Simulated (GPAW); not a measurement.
# STM contrast on VSi2N4 monolayer, part 2 of 2

What would a tunnelling microscope show on VSi2N4 monolayer?

GPAW 26.7.0; GPAW, PAW setups; layer in a repeated cell with vacuum, relaxation of atoms and in-plane cell (the session's first sound run).

So far. Step 2 (Relaxing the atoms): The relaxation lowered the energy of the cell by 0.0611 eV (energies extrapolated to zero smearing; the optimiser's log prints free energies). The largest force left on a free atom is 0.0064 eV/Å.

## (3) Plane waves, PBE (continued)

Level of this step: GPAW, PAW setups; slab in vacuum (GPAW).

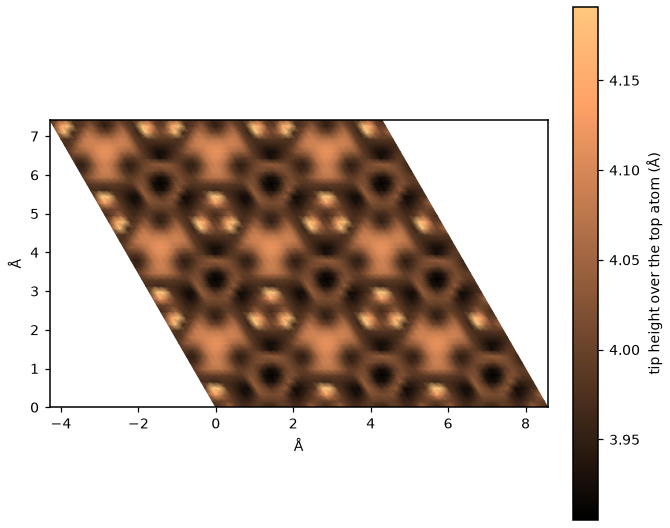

Tip height over the top atom over a1 and a2. Sample bias 0.5 V, constant current at the mean current 4.0 Å over the top atom. The cell is repeated, with its origin at the lower left corner.

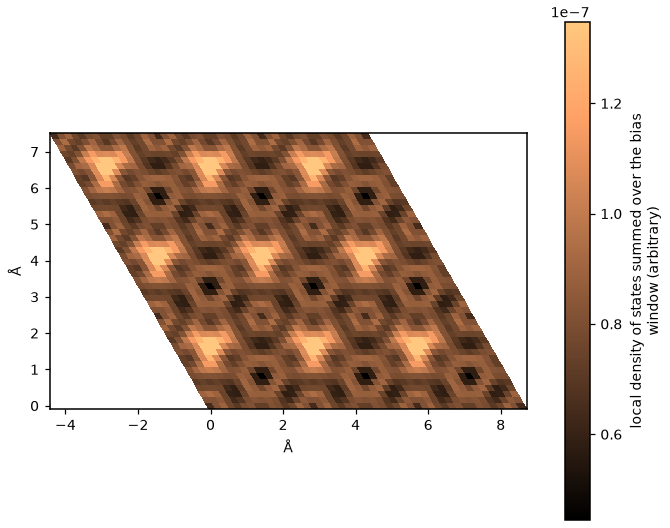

Local density of states summed over the bias window over a1 and a2. Sample bias 0.5 V, constant height 4.0 Å over the top atom. The cell is repeated, with its origin at the lower left corner.

Force by atom:

| atom | x (eV/Å) | y (eV/Å) | z (eV/Å) | size |
| --- | --- | --- | --- | --- |
| N1 | 0.000 | 0.000 | -0.194 | 0.194 |
| Si2 | 0.000 | 0.000 | 0.040 | 0.040 |
| N3 | 0.000 | 0.000 | 0.101 | 0.101 |
| V4 | 0.000 | 0.000 | 0.000 | 0.000 |
| N5 | 0.000 | 0.000 | -0.101 | 0.101 |
| Si6 | 0.000 | 0.000 | -0.040 | 0.040 |
| N7 | 0.000 | 0.000 | 0.194 | 0.194 |

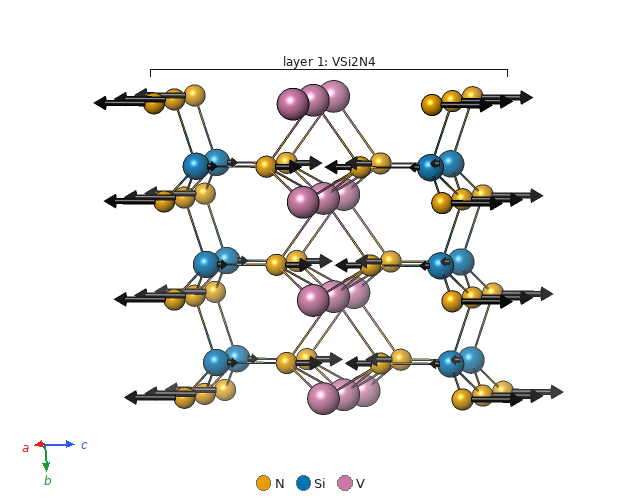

Force as arrows, the longest 0.194 eV/Å. Bonds to atoms that aren't drawn are left out. 2×3×1 cells are drawn. Some periodic images of atoms are drawn too.

The potential is flat to 0.002 eV/Å where it is read, so the vacuum is wide enough.

## (4) A changed run

One more run, with changed settings.

The input, run.py:

```python
import json
import numpy as np
from ase import Atoms
from gpaw import GPAW, PW

slab = Atoms(
    ['N', 'Si', 'N', 'V', 'N', 'Si', 'N'],
    positions=[
        [-0.00000, 0.00000, 7.00000],
        [-0.00000, 1.65015, 7.55160],
        [0.00000, 1.65015, 9.31356],
        [-0.00000, -0.00000, 10.49093],
        [0.00000, 1.65015, 11.66828],
        [0.00000, 1.65015, 13.43025],
        [0.00000, 0.00000, 13.98185]],
    cell=[[2.85816, -0.0, 0.0], [-1.42908, 2.47523, 0.0], [0.0, 0.0, 20.9818]],
    pbc=[True, True, False],
    magmoms=[0.0, 0.0, 0.0, 1.0, 0.0, 0.0, 0.0])

slab.calc = GPAW(mode=PW(500), xc='PBE', kpts={'size': (12, 12, 1), 'gamma': True},
                 occupations={'name': 'fermi-dirac', 'width': 0.05}, nbands='200%',
                 convergence={'density': 1e-05}, maxiter=50,
                 poissonsolver={'dipolelayer': 'xy'},
                 symmetry={'tolerance': 1e-3}, txt='slab.txt')
result = {}
energy = slab.get_potential_energy()
fermi = slab.calc.get_fermi_level()
v = slab.calc.get_electrostatic_potential().mean((0, 1)) - fermi
n = slab.calc.get_pseudo_density().mean((0, 1))
L = slab.cell[2, 2]
z = np.arange(len(v)) * L / len(v)
low, high = slab.positions[:, 2].min(), slab.positions[:, 2].max()
below, above = np.interp([low - 1.0, high + 1.0], z, v)
slopes = [np.interp(x, z, np.gradient(v, z)) for x in (low - 1.0, high + 1.0)]
eps = np.array([[slab.calc.get_eigenvalues(k, s) for k in range(len(slab.calc.get_ibz_k_points()))]
                for s in range(slab.calc.get_number_of_spins())]) - fermi
top, bottom = eps[eps < 0].max(), eps[eps > 0].min()
dipole = slab.get_dipole_moment()[2]
print(f'energy {energy:.4f} eV, Fermi level {fermi:.4f} eV, dipole {dipole:.5f} e A')
print(f'potential 1.0 A off the faces, from the Fermi level: lower {below:.4f} eV, upper {above:.4f} eV')
print(f'slope of the potential there: lower {slopes[0]:.5f}, upper {slopes[1]:.5f} eV/A')
print(f'nearest levels on the mesh: {top:.4f} and {bottom:.4f} eV')
print('magnetic moment', round(slab.get_magnetic_moment(), 3))
result.update(energy=energy, fermi=fermi, dipole=dipole, below=below, above=above, slopes=slopes, edges=[top, bottom],
              z=z.tolist(), v=v.tolist(), n=n.tolist(), positions=slab.positions.tolist(),
              forces=slab.get_forces(apply_constraint=False).tolist(), moments=slab.get_magnetic_moments().tolist())
json.dump(result, open('result.json', 'w'))
```

Launch:

```bash
OMP_NUM_THREADS=1 OPENBLAS_NUM_THREADS=1 python run.py
```

Log:

```text
energy -56.6883 eV, Fermi level 1.0545 eV, dipole 0.00082 e A
potential 1.0 A off the faces, from the Fermi level: lower 4.2176 eV, upper 4.1972 eV
slope of the potential there: lower -4.68534, upper 4.68441 eV/A
nearest levels on the mesh: -0.0067 and 0.1459 eV
magnetic moment 0.978
```

Run time: 2.4 min. Hardware: 1 thread of Arm Neoverse V1, shared host; peak memory 0.31 GiB.

The run finished. A setting was moved off its sound value on purpose, so it serves as a test and not as the result.

The fault put into the input: the potential probed 1 A off the face (probe = 1.0).

## (5) Summary of results

| Quantity | Value |
| --- | --- |
| work function, upper and lower face | 5.569 and 5.590 eV |
| dipole along the normal | 8.2e-4 e Å |
| corrugation at -0.5 V | 0.289 Å as printed, 0.13 Å or less without short-wave noise |
| corrugation at 0.5 V | 0.285 Å as printed, 0.12 Å or less without short-wave noise |

**Reading.** At -0.5 V and 0.5 V GPAW's map carries short-wave noise, which can't be real at this height: without waves under 1.5 Å it spans 0.13 Å against 0.29 Å printed and 0.12 Å against 0.29 Å printed. The reading below uses the filtered value, which may still be too high. The tip height varies by 0.12 to 0.13 Å over the cell, much the same at every bias tried. Negative sample bias images filled states, positive bias empty ones. The images are of Tersoff-Hamann type: an s-wave tip, no tip-sample forces, heights closer than in a microscope. The small printed dipole stands for a step of -21 meV from the lower to the upper face, and the probes find -21 meV; values this small are near the numerical noise of both. One magnetic start was tried; another order may lie lower. The layer's cell and atoms come from the relaxation; spin-orbit coupling and temperature are left out.

[Logs are printed without paths, hosts, clocks, repeated set-up lines and the standing remarks that a program may print on its own settings, such as how far it seeks lower states.]

[Hosts, paths, dates, database ids (printed as entryN), source tags and the programs' standing remarks are cut or masked in the printed files.]
